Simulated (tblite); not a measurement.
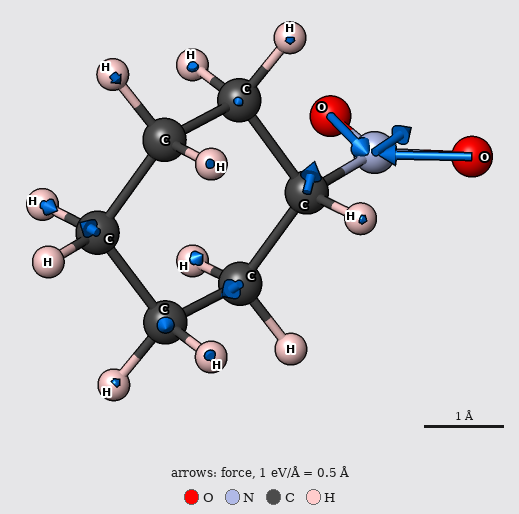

Starting geometry of C6H11NO2 with the computed forces as blue arrows. Style: ball-and-stick. Shown from a free direction.

Computed with GFN2-xTB geometry optimisation, gas phase (tblite 0.8.0). 

Q: What follows when this structure is relaxed?

A: It isn't relaxed: the largest force vector, on an O atom, is 2.49 eV/Å. The final displacements follow the starting forces only in part (cosine between the two patterns 0.33). After 35 geometry steps the energy has fallen by 0.162 eV. The largest moves after the best rigid fit, 0.089 Å, are those of H atoms. By element the largest moves are H 0.089 Å, O 0.080 Å, N 0.031 Å, C 0.029 Å. Near-neighbour distances that change, for instance: N–O 1.245 → 1.208 Å, C–N 1.505 → 1.478 Å, C–C 1.515 → 1.529 Å, C–C 1.542 → 1.529 Å. Among the angles between lasting bonds that change: C–C–H 111.4° → 108.6°, H–C–H 106.1° → 108.3°. Cost: 0.19 s on 1 thread of Arm Neoverse V2, on a shared host.
